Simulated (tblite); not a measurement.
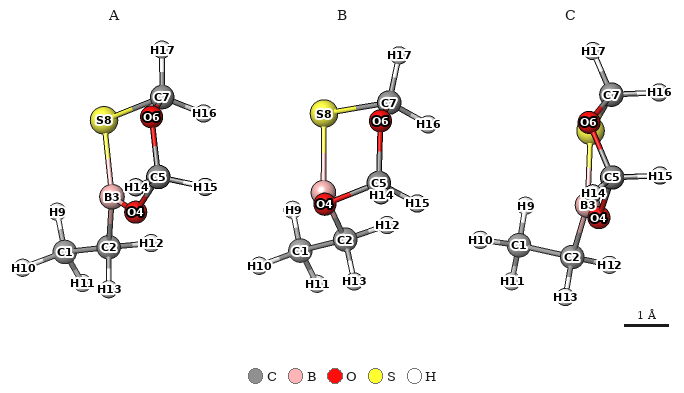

3 geometries from one relaxation of C$_{4}$H$_{9}$BO$_{2}$S, in shuffled order. The picture is a ball-and-stick view, seen from a free direction.

Level of theory: GFN2-xTB geometry optimisation, gas phase in tblite. 

Question: Order the frames from highest to lowest energy.

Answer: B, A, C. They are steps 0, 23, 97, at +1.375 eV, +0.303 eV relative to the last. The energy falls by 1.375 eV in 97 geometry steps. O4 moves most after the best rigid fit: 1.18 Å. Largest moves by element: O 1.18 Å, S 1.05 Å, H 1.01 Å, B 0.91 Å, C 0.45 Å. Some distances before and after: B3–O4 1.464 → 1.340 Å, B3–S8 1.881 → 1.820 Å, C5–O6 1.428 → 1.389 Å, O6–C7 1.422 → 1.391 Å. Among the angles between lasting bonds that change: B3–O4–C5 107.7° → 126.0°, B3–S8–C7 89.9° → 98.0°, O4–B3–S8 115.2° → 121.5°. Among other motions, torsion angles change about B3–O4 by about 75°, B3–S8 by about 65°, O4–C5 by about 40°. The run took 1.1 s on 1 thread of Arm Neoverse N1, on a shared host.
